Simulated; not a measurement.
Molecular dynamics, with input and output: C2H4Cl (charge −1) (part 1 of 4)

C2H4Cl, charge −1, computed with RKS PBE0/def2-SVP.

It belongs to a series of runs on one base structure; here: dynamics from the start. Figures and captions count atoms from 1; the log counts them from 0 in places.

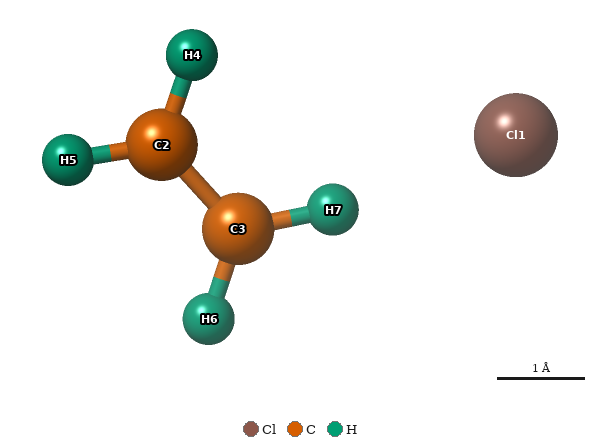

The starting structure (ball-and-stick view, seen on its broad side; atoms are numbered from 1 in the order of the input). Bond lengths as drawn: C–C 1.33 Å and C–H 1.10 to 1.12 Å.

### Key numbers

- outcome: finished
- mean temperature over the second half: 51 K
- trajectory: 250 steps, 125 fs
- ensemble: nve
- temperature in the input: 100.0 K
- time step: 0.5 fs
- potential energy (last step): −14649.8519 eV
- mean-field energy (last step): −14649.8519 eV
- largest force (length of the vector) (last step): 0.986 eV/Å
- hardware: 1 thread of Arm Neoverse V1, 24 GiB of memory available, shared host
- wall time: 4.8 min
- peak memory: 0.1 GiB

So short a trajectory is not equilibrated.

### Input file
```yaml
crystal:
  periodic: [false, false, false]
  atoms:
    - { symbol: Cl, position_ang: [-0.15801, 0.156116, -3.168412] }
    - { symbol: C, position_ang: [-0.243133, 0.422711, 0.936125] }
    - { symbol: C, position_ang: [0.303631, -0.485648, 0.127624] }
    - { symbol: H, position_ang: [-0.781613, 1.274444, 0.504863] }
    - { symbol: H, position_ang: [-0.189108, 0.366965, 2.031446] }
    - { symbol: H, position_ang: [0.843125, -1.344945, 0.551039] }
    - { symbol: H, position_ang: [0.225008, -0.389643, -0.982584] }
total_charge: -1
basis:
  gaussian: { orbitals: def2-SVP }
hamiltonian:
  xc: pbe0
md:
  timestep: 0.5
  n_steps: 250
  ensemble: nve
  temperature: 100.0
  initial_velocities: maxwell_boltzmann
  seed: 174695
scf:
  lower_state_search: "off"
```

Launched with:
```bash
dft run input.yaml --threads 1 --pin off --max-ram 2048MiB --backend cpu --events-out ev --progress --plain --runs-dir out
```

### Output
```
Engine: dft, aarch64-unknown-linux-gnu
Functional definition: PBE0
  parameter a = 0.25
  parameter kappa = 0.804
  parameter beta = 0.06672455060314922
  exchange = (1 - a)*pbe_x(kappa = kappa, mu = beta*pi^2/3) + a*exact_x
  correlation = pbe_c(beta = beta)
these checks for a lower state are left out or cut short: stability, starts, cluster_reference, orbital_swaps, neighbouring_geometries, increment
719 factors; integrals over basis functions are off by at most 4.3e-4 eV
mean field evaluation 1: about -14648.9412 eV, gradient 1.9e1 eV
mean field evaluation 2: about -14649.1733 eV, gradient 1.7e1 eV
mean field evaluation 4: about -14649.8763 eV, gradient 5.9e-1 eV
mean field evaluation 8: about -14649.8993 eV, gradient 8.7e-3 eV
mean field evaluation 16: about -14649.8993 eV, gradient 7.4e-7 eV
mean field -14649.89927921 eV, -538.3738684525 hartree, gradient 7.4e-7 eV, S^2 0.000000; 0 other end points of the search recorded, 0 dependent functions left out
the calculation of the forces begins
reference -14649.89929743 eV, -538.3738691223 hartree; 17, 17 occupied and 49, 49 virtual orbitals, 719 factors
md step     0: t =     0.00 fs  T =   100.0 K  F+E_penalty+E_count = -14649.89927921 eV  E_kin = 0.064630 eV  conserved = -14649.83464921 eV  (13 SCF iters)
these checks for a lower state are left out or cut short: stability, starts, cluster_reference, orbital_swaps, neighbouring_geometries, increment
719 factors; integrals over basis functions are off by at most 4.2e-4 eV
mean field -14649.89688502 eV, -538.3737804678 hartree, gradient 2.1e-6 eV, S^2 0.000000; 0 other end points of the search recorded, 0 dependent functions left out
the calculation of the forces begins
reference -14649.89690324 eV, -538.3737811372 hartree; 17, 17 occupied and 49, 49 virtual orbitals, 719 factors
md step     1: t =     0.50 fs  T =    96.4 K  F+E_penalty+E_count = -14649.89688502 eV  E_kin = 0.062276 eV  conserved = -14649.83460895 eV  (13 SCF iters)
[... from here on the SCF iterations and repeated set-up lines of each step are left out, up to the last step ...]
md step     2: t =     1.00 fs  T =    86.3 K  F+E_penalty+E_count = -14649.89028087 eV  E_kin = 0.055787 eV  conserved = -14649.83449423 eV  (13 SCF iters)
md step     3: t =     1.50 fs  T =    72.6 K  F+E_penalty+E_count = -14649.88127151 eV  E_kin = 0.046930 eV  conserved = -14649.83434102 eV  (13 SCF iters)
md step     4: t =     2.00 fs  T =    58.9 K  F+E_penalty+E_count = -14649.87225620 eV  E_kin = 0.038056 eV  conserved = -14649.83420041 eV  (13 SCF iters)
md step     5: t =     2.50 fs  T =    48.5 K  F+E_penalty+E_count = -14649.86543347 eV  E_kin = 0.031314 eV  conserved = -14649.83411957 eV  (13 SCF iters)
md step     6: t =     3.00 fs  T =    43.2 K  F+E_penalty+E_count = -14649.86207099 eV  E_kin = 0.027949 eV  conserved = -14649.83412228 eV  (13 SCF iters)
md step     7: t =     3.50 fs  T =    43.2 K  F+E_penalty+E_count = -14649.86213626 eV  E_kin = 0.027937 eV  conserved = -14649.83419950 eV  (13 SCF iters)
md step     8: t =     4.00 fs  T =    46.6 K  F+E_penalty+E_count = -14649.86443052 eV  E_kin = 0.030115 eV  conserved = -14649.83431556 eV  (13 SCF iters)
md step     9: t =     4.50 fs  T =    50.6 K  F+E_penalty+E_count = -14649.86713602 eV  E_kin = 0.032711 eV  conserved = -14649.83442526 eV  (13 SCF iters)
md step    10: t =     5.00 fs  T =    52.6 K  F+E_penalty+E_count = -14649.86851822 eV  E_kin = 0.034026 eV  conserved = -14649.83449189 eV  (14 SCF iters)
md step    11: t =     5.50 fs  T =    51.1 K  F+E_penalty+E_count = -14649.86750713 eV  E_kin = 0.033010 eV  conserved = -14649.83449760 eV  (13 SCF iters)
md step    12: t =     6.00 fs  T =    45.7 K  F+E_penalty+E_count = -14649.86399009 eV  E_kin = 0.029545 eV  conserved = -14649.83444472 eV  (14 SCF iters)
md step    13: t =     6.50 fs  T =    37.8 K  F+E_penalty+E_count = -14649.85878596 eV  E_kin = 0.024435 eV  conserved = -14649.83435123 eV  (14 SCF iters)
md step    14: t =     7.00 fs  T =    29.6 K  F+E_penalty+E_count = -14649.85336477 eV  E_kin = 0.019120 eV  conserved = -14649.83424442 eV  (14 SCF iters)
md step    15: t =     7.50 fs  T =    23.6 K  F+E_penalty+E_count = -14649.84941263 eV  E_kin = 0.015258 eV  conserved = -14649.83415463 eV  (14 SCF iters)
md step    16: t =     8.00 fs  T =    22.0 K  F+E_penalty+E_count = -14649.84834666 eV  E_kin = 0.014238 eV  conserved = -14649.83410882 eV  (14 SCF iters)
md step    17: t =     8.50 fs  T =    25.9 K  F+E_penalty+E_count = -14649.85088601 eV  E_kin = 0.016762 eV  conserved = -14649.83412403 eV  (14 SCF iters)
md step    18: t =     9.00 fs  T =    34.9 K  F+E_penalty+E_count = -14649.85678672 eV  E_kin = 0.022585 eV  conserved = -14649.83420125 eV  (13 SCF iters)
md step    19: t =     9.50 fs  T =    47.2 K  F+E_penalty+E_count = -14649.86483388 eV  E_kin = 0.030511 eV  conserved = -14649.83432242 eV  (14 SCF iters)
md step    20: t =    10.00 fs  T =    59.8 K  F+E_penalty+E_count = -14649.87313329 eV  E_kin = 0.038680 eV  conserved = -14649.83445312 eV  (14 SCF iters)
md step    21: t =    10.50 fs  T =    69.8 K  F+E_penalty+E_count = -14649.87965431 eV  E_kin = 0.045102 eV  conserved = -14649.83455211 eV  (14 SCF iters)
md step    22: t =    11.00 fs  T =    74.7 K  F+E_penalty+E_count = -14649.88287172 eV  E_kin = 0.048286 eV  conserved = -14649.83458570 eV  (14 SCF iters)
md step    23: t =    11.50 fs  T =    73.9 K  F+E_penalty+E_count = -14649.88228247 eV  E_kin = 0.047741 eV  conserved = -14649.83454187 eV  (13 SCF iters)
md step    24: t =    12.00 fs  T =    68.3 K  F+E_penalty+E_count = -14649.87858244 eV  E_kin = 0.044145 eV  conserved = -14649.83443773 eV  (14 SCF iters)
md step    25: t =    12.50 fs  T =    60.5 K  F+E_penalty+E_count = -14649.87339744 eV  E_kin = 0.039083 eV  conserved = -14649.83431400 eV  (14 SCF iters)
md step    26: t =    13.00 fs  T =    53.3 K  F+E_penalty+E_count = -14649.86865267 eV  E_kin = 0.034434 eV  conserved = -14649.83421827 eV  (14 SCF iters)
md step    27: t =    13.50 fs  T =    49.0 K  F+E_penalty+E_count = -14649.86584022 eV  E_kin = 0.031656 eV  conserved = -14649.83418376 eV  (14 SCF iters)
md step    28: t =    14.00 fs  T =    48.4 K  F+E_penalty+E_count = -14649.86550649 eV  E_kin = 0.031291 eV  conserved = -14649.83421543 eV  (14 SCF iters)
md step    29: t =    14.50 fs  T =    50.9 K  F+E_penalty+E_count = -14649.86716877 eV  E_kin = 0.032878 eV  conserved = -14649.83429116 eV  (14 SCF iters)
md step    30: t =    15.00 fs  T =    54.6 K  F+E_penalty+E_count = -14649.86964768 eV  E_kin = 0.035272 eV  conserved = -14649.83437556 eV  (14 SCF iters)
md step    31: t =    15.50 fs  T =    57.5 K  F+E_penalty+E_count = -14649.87161113 eV  E_kin = 0.037174 eV  conserved = -14649.83443680 eV  (13 SCF iters)
md step    32: t =    16.00 fs  T =    58.2 K  F+E_penalty+E_count = -14649.87207439 eV  E_kin = 0.037617 eV  conserved = -14649.83445741 eV  (14 SCF iters)
md step    33: t =    16.50 fs  T =    56.1 K  F+E_penalty+E_count = -14649.87068525 eV  E_kin = 0.036249 eV  conserved = -14649.83443625 eV  (14 SCF iters)
md step    34: t =    17.00 fs  T =    51.6 K  F+E_penalty+E_count = -14649.86775600 eV  E_kin = 0.033372 eV  conserved = -14649.83438411 eV  (14 SCF iters)
md step    35: t =    17.50 fs  T =    46.1 K  F+E_penalty+E_count = -14649.86410161 eV  E_kin = 0.029784 eV  conserved = -14649.83431768 eV  (14 SCF iters)
md step    36: t =    18.00 fs  T =    41.0 K  F+E_penalty+E_count = -14649.86077619 eV  E_kin = 0.026522 eV  conserved = -14649.83425468 eV  (14 SCF iters)
md step    37: t =    18.50 fs  T =    38.0 K  F+E_penalty+E_count = -14649.85878647 eV  E_kin = 0.024576 eV  conserved = -14649.83421087 eV  (14 SCF iters)
md step    38: t =    19.00 fs  T =    38.1 K  F+E_penalty+E_count = -14649.85883458 eV  E_kin = 0.024636 eV  conserved = -14649.83419817 eV  (14 SCF iters)
md step    39: t =    19.50 fs  T =    41.6 K  F+E_penalty+E_count = -14649.86112571 eV  E_kin = 0.026903 eV  conserved = -14649.83422258 eV  (14 SCF iters)
md step    40: t =    20.00 fs  T =    48.0 K  F+E_penalty+E_count = -14649.86527597 eV  E_kin = 0.030994 eV  conserved = -14649.83428156 eV  (14 SCF iters)
md step    41: t =    20.50 fs  T =    55.7 K  F+E_penalty+E_count = -14649.87036068 eV  E_kin = 0.035999 eV  conserved = -14649.83436178 eV  (14 SCF iters)
md step    42: t =    21.00 fs  T =    63.0 K  F+E_penalty+E_count = -14649.87513186 eV  E_kin = 0.040692 eV  conserved = -14649.83443998 eV  (14 SCF iters)
md step    43: t =    21.50 fs  T =    67.9 K  F+E_penalty+E_count = -14649.87838480 eV  E_kin = 0.043896 eV  conserved = -14649.83448922 eV  (14 SCF iters)
md step    44: t =    22.00 fs  T =    69.4 K  F+E_penalty+E_count = -14649.87937140 eV  E_kin = 0.044881 eV  conserved = -14649.83449018 eV  (14 SCF iters)
md step    45: t =    22.50 fs  T =    67.5 K  F+E_penalty+E_count = -14649.87808830 eV  E_kin = 0.043646 eV  conserved = -14649.83444224 eV  (14 SCF iters)
md step    46: t =    23.00 fs  T =    63.3 K  F+E_penalty+E_count = -14649.87527680 eV  E_kin = 0.040910 eV  conserved = -14649.83436672 eV  (13 SCF iters)
md step    47: t =    23.50 fs  T =    58.5 K  F+E_penalty+E_count = -14649.87209313 eV  E_kin = 0.037795 eV  conserved = -14649.83429778 eV  (13 SCF iters)
md step    48: t =    24.00 fs  T =    54.7 K  F+E_penalty+E_count = -14649.86958835 eV  E_kin = 0.035323 eV  conserved = -14649.83426508 eV  (13 SCF iters)
md step    49: t =    24.50 fs  T =    52.6 K  F+E_penalty+E_count = -14649.86825844 eV  E_kin = 0.033980 eV  conserved = -14649.83427873 eV  (14 SCF iters)
md step    50: t =    25.00 fs  T =    51.9 K  F+E_penalty+E_count = -14649.86788937 eV  E_kin = 0.033564 eV  conserved = -14649.83432555 eV  (14 SCF iters)
md step    51: t =    25.50 fs  T =    51.6 K  F+E_penalty+E_count = -14649.86775139 eV  E_kin = 0.033373 eV  conserved = -14649.83437885 eV  (13 SCF iters)
md step    52: t =    26.00 fs  T =    50.4 K  F+E_penalty+E_count = -14649.86700604 eV  E_kin = 0.032593 eV  conserved = -14649.83441256 eV  (13 SCF iters)
md step    53: t =    26.50 fs  T =    47.5 K  F+E_penalty+E_count = -14649.86510928 eV  E_kin = 0.030697 eV  conserved = -14649.83441247 eV  (13 SCF iters)
md step    54: t =    27.00 fs  T =    42.8 K  F+E_penalty+E_count = -14649.86203890 eV  E_kin = 0.027659 eV  conserved = -14649.83437951 eV  (13 SCF iters)
md step    55: t =    27.50 fs  T =    37.1 K  F+E_penalty+E_count = -14649.85828931 eV  E_kin = 0.023963 eV  conserved = -14649.83432652 eV  (13 SCF iters)
md step    56: t =    28.00 fs  T =    31.6 K  F+E_penalty+E_count = -14649.85467848 eV  E_kin = 0.020407 eV  conserved = -14649.83427158 eV  (14 SCF iters)
md step    57: t =    28.50 fs  T =    27.6 K  F+E_penalty+E_count = -14649.85206513 eV  E_kin = 0.017833 eV  conserved = -14649.83423196 eV  (14 SCF iters)
md step    58: t =    29.00 fs  T =    26.1 K  F+E_penalty+E_count = -14649.85107602 eV  E_kin = 0.016857 eV  conserved = -14649.83421934 eV  (14 SCF iters)
md step    59: t =    29.50 fs  T =    27.4 K  F+E_penalty+E_count = -14649.85192092 eV  E_kin = 0.017684 eV  conserved = -14649.83423678 eV  (14 SCF iters)
md step    60: t =    30.00 fs  T =    31.0 K  F+E_penalty+E_count = -14649.85434095 eV  E_kin = 0.020062 eV  conserved = -14649.83427855 eV  (14 SCF iters)
md step    61: t =    30.50 fs  T =    36.2 K  F+E_penalty+E_count = -14649.85769671 eV  E_kin = 0.023365 eV  conserved = -14649.83433195 eV  (14 SCF iters)
md step    62: t =    31.00 fs  T =    41.4 K  F+E_penalty+E_count = -14649.86116818 eV  E_kin = 0.026787 eV  conserved = -14649.83438088 eV  (14 SCF iters)
md step    63: t =    31.50 fs  T =    45.8 K  F+E_penalty+E_count = -14649.86400807 eV  E_kin = 0.029598 eV  conserved = -14649.83441049 eV  (14 SCF iters)
md step    64: t =    32.00 fs  T =    48.5 K  F+E_penalty+E_count = -14649.86577465 eV  E_kin = 0.031363 eV  conserved = -14649.83441172 eV  (14 SCF iters)
md step    65: t =    32.50 fs  T =    49.6 K  F+E_penalty+E_count = -14649.86647106 eV  E_kin = 0.032086 eV  conserved = -14649.83438487 eV  (14 SCF iters)
md step    66: t =    33.00 fs  T =    49.8 K  F+E_penalty+E_count = -14649.86653507 eV  E_kin = 0.032194 eV  conserved = -14649.83434101 eV  (14 SCF iters)
md step    67: t =    33.50 fs  T =    50.1 K  F+E_penalty+E_count = -14649.86666017 eV  E_kin = 0.032361 eV  conserved = -14649.83429964 eV  (13 SCF iters)
md step    68: t =    34.00 fs  T =    51.4 K  F+E_penalty+E_count = -14649.86748952 eV  E_kin = 0.033208 eV  conserved = -14649.83428152 eV  (13 SCF iters)
md step    69: t =    34.50 fs  T =    54.1 K  F+E_penalty+E_count = -14649.86929586 eV  E_kin = 0.034997 eV  conserved = -14649.83429880 eV  (13 SCF iters)
md step    70: t =    35.00 fs  T =    57.9 K  F+E_penalty+E_count = -14649.87179756 eV  E_kin = 0.037450 eV  conserved = -14649.83434785 eV  (13 SCF iters)
md step    71: t =    35.50 fs  T =    61.6 K  F+E_penalty+E_count = -14649.87421718 eV  E_kin = 0.039807 eV  conserved = -14649.83440987 eV  (13 SCF iters)
md step    72: t =    36.00 fs  T =    63.6 K  F+E_penalty+E_count = -14649.87557213 eV  E_kin = 0.041113 eV  conserved = -14649.83445942 eV  (13 SCF iters)
md step    73: t =    36.50 fs  T =    62.8 K  F+E_penalty+E_count = -14649.87506891 eV  E_kin = 0.040593 eV  conserved = -14649.83447566 eV  (13 SCF iters)
md step    74: t =    37.00 fs  T =    58.8 K  F+E_penalty+E_count = -14649.87242913 eV  E_kin = 0.037979 eV  conserved = -14649.83445045 eV  (13 SCF iters)
md step    75: t =    37.50 fs  T =    52.0 K  F+E_penalty+E_count = -14649.86802210 eV  E_kin = 0.033632 eV  conserved = -14649.83439012 eV  (13 SCF iters)
md step    76: t =    38.00 fs  T =    44.0 K  F+E_penalty+E_count = -14649.86277179 eV  E_kin = 0.028460 eV  conserved = -14649.83431202 eV  (13 SCF iters)
md step    77: t =    38.50 fs  T =    36.6 K  F+E_penalty+E_count = -14649.85788895 eV  E_kin = 0.023651 eV  conserved = -14649.83423821 eV  (13 SCF iters)
md step    78: t =    39.00 fs  T =    31.5 K  F+E_penalty+E_count = -14649.85452386 eV  E_kin = 0.020335 eV  conserved = -14649.83418935 eV  (13 SCF iters)
md step    79: t =    39.50 fs  T =    29.8 K  F+E_penalty+E_count = -14649.85344035 eV  E_kin = 0.019261 eV  conserved = -14649.83417932 eV  (13 SCF iters)
md step    80: t =    40.00 fs  T =    31.8 K  F+E_penalty+E_count = -14649.85479610 eV  E_kin = 0.020584 eV  conserved = -14649.83421173 eV  (13 SCF iters)
md step    81: t =    40.50 fs  T =    36.8 K  F+E_penalty+E_count = -14649.85808655 eV  E_kin = 0.023808 eV  conserved = -14649.83427837 eV  (14 SCF iters)
md step    82: t =    41.00 fs  T =    43.2 K  F+E_penalty+E_count = -14649.86227682 eV  E_kin = 0.027917 eV  conserved = -14649.83436029 eV  (14 SCF iters)
md step    83: t =    41.50 fs  T =    49.0 K  F+E_penalty+E_count = -14649.86610296 eV  E_kin = 0.031671 eV  conserved = -14649.83443183 eV  (14 SCF iters)
md step    84: t =    42.00 fs  T =    52.6 K  F+E_penalty+E_count = -14649.86847325 eV  E_kin = 0.034005 eV  conserved = -14649.83446834 eV  (14 SCF iters)
md step    85: t =    42.50 fs  T =    53.2 K  F+E_penalty+E_count = -14649.86884932 eV  E_kin = 0.034394 eV  conserved = -14649.83445536 eV  (14 SCF iters)
md step    86: t =    43.00 fs  T =    51.2 K  F+E_penalty+E_count = -14649.86746400 eV  E_kin = 0.033068 eV  conserved = -14649.83439608 eV  (14 SCF iters)
md step    87: t =    43.50 fs  T =    47.9 K  F+E_penalty+E_count = -14649.86526413 eV  E_kin = 0.030951 eV  conserved = -14649.83431265 eV  (14 SCF iters)
md step    88: t =    44.00 fs  T =    45.4 K  F+E_penalty+E_count = -14649.86356226 eV  E_kin = 0.029323 eV  conserved = -14649.83423895 eV  (14 SCF iters)
md step    89: t =    44.50 fs  T =    45.3 K  F+E_penalty+E_count = -14649.86351144 eV  E_kin = 0.029305 eV  conserved = -14649.83420674 eV  (13 SCF iters)
md step    90: t =    45.00 fs  T =    48.6 K  F+E_penalty+E_count = -14649.86561475 eV  E_kin = 0.031383 eV  conserved = -14649.83423164 eV  (13 SCF iters)
md step    91: t =    45.50 fs  T =    54.4 K  F+E_penalty+E_count = -14649.86948275 eV  E_kin = 0.035176 eV  conserved = -14649.83430636 eV  (14 SCF iters)
md step    92: t =    46.00 fs  T =    61.2 K  F+E_penalty+E_count = -14649.87394372 eV  E_kin = 0.039539 eV  conserved = -14649.83440430 eV  (14 SCF iters)
md step    93: t =    46.50 fs  T =    66.5 K  F+E_penalty+E_count = -14649.87745295 eV  E_kin = 0.042962 eV  conserved = -14649.83449117 eV  (14 SCF iters)
md step    94: t =    47.00 fs  T =    68.2 K  F+E_penalty+E_count = -14649.87862668 eV  E_kin = 0.044089 eV  conserved = -14649.83453803 eV  (14 SCF iters)
md step    95: t =    47.50 fs  T =    65.2 K  F+E_penalty+E_count = -14649.87669876 eV  E_kin = 0.042168 eV  conserved = -14649.83453037 eV  (14 SCF iters)
md step    96: t =    48.00 fs  T =    57.7 K  F+E_penalty+E_count = -14649.87175674 eV  E_kin = 0.037286 eV  conserved = -14649.83447082 eV  (14 SCF iters)
md step    97: t =    48.50 fs  T =    46.9 K  F+E_penalty+E_count = -14649.86470987 eV  E_kin = 0.030334 eV  conserved = -14649.83437610 eV  (14 SCF iters)
md step    98: t =    49.00 fs  T =    35.2 K  F+E_penalty+E_count = -14649.85702973 eV  E_kin = 0.022758 eV  conserved = -14649.83427143 eV  (13 SCF iters)
md step    99: t =    49.50 fs  T =    25.0 K  F+E_penalty+E_count = -14649.85035411 eV  E_kin = 0.016171 eV  conserved = -14649.83418346 eV  (13 SCF iters)
md step   100: t =    50.00 fs  T =    18.5 K  F+E_penalty+E_count = -14649.84606401 eV  E_kin = 0.011930 eV  conserved = -14649.83413421 eV  (13 SCF iters)
md step   101: t =    50.50 fs  T =    16.7 K  F+E_penalty+E_count = -14649.84493257 eV  E_kin = 0.010796 eV  conserved = -14649.83413642 eV  (13 SCF iters)
md step   102: t =    51.00 fs  T =    19.7 K  F+E_penalty+E_count = -14649.84692386 eV  E_kin = 0.012733 eV  conserved = -14649.83419036 eV  (13 SCF iters)
md step   103: t =    51.50 fs  T =    26.2 K  F+E_penalty+E_count = -14649.85119235 eV  E_kin = 0.016910 eV  conserved = -14649.83428263 eV  (13 SCF iters)
md step   104: t =    52.00 fs  T =    33.9 K  F+E_penalty+E_count = -14649.85630090 eV  E_kin = 0.021913 eV  conserved = -14649.83438749 eV  (14 SCF iters)
md step   105: t =    52.50 fs  T =    40.5 K  F+E_penalty+E_count = -14649.86063028 eV  E_kin = 0.026158 eV  conserved = -14649.83447239 eV  (14 SCF iters)
md step   106: t =    53.00 fs  T =    43.9 K  F+E_penalty+E_count = -14649.86289243 eV  E_kin = 0.028386 eV  conserved = -14649.83450678 eV  (14 SCF iters)
md step   107: t =    53.50 fs  T =    43.5 K  F+E_penalty+E_count = -14649.86259949 eV  E_kin = 0.028125 eV  conserved = -14649.83447427 eV  (14 SCF iters)
md step   108: t =    54.00 fs  T =    40.1 K  F+E_penalty+E_count = -14649.86030533 eV  E_kin = 0.025923 eV  conserved = -14649.83438231 eV  (14 SCF iters)
md step   109: t =    54.50 fs  T =    35.9 K  F+E_penalty+E_count = -14649.85747618 eV  E_kin = 0.023213 eV  conserved = -14649.83426355 eV  (14 SCF iters)
md step   110: t =    55.00 fs  T =    33.7 K  F+E_penalty+E_count = -14649.85597674 eV  E_kin = 0.021811 eV  conserved = -14649.83416526 eV  (14 SCF iters)
md step   111: t =    55.50 fs  T =    35.9 K  F+E_penalty+E_count = -14649.85733949 eV  E_kin = 0.023210 eV  conserved = -14649.83412931 eV  (13 SCF iters)
md step   112: t =    56.00 fs  T =    43.2 K  F+E_penalty+E_count = -14649.86211998 eV  E_kin = 0.027946 eV  conserved = -14649.83417386 eV  (14 SCF iters)
md step   113: t =    56.50 fs  T =    54.7 K  F+E_penalty+E_count = -14649.86962246 eV  E_kin = 0.035338 eV  conserved = -14649.83428449 eV  (14 SCF iters)
md step   114: t =    57.00 fs  T =    67.6 K  F+E_penalty+E_count = -14649.87811775 eV  E_kin = 0.043695 eV  conserved = -14649.83442248 eV  (14 SCF iters)
```
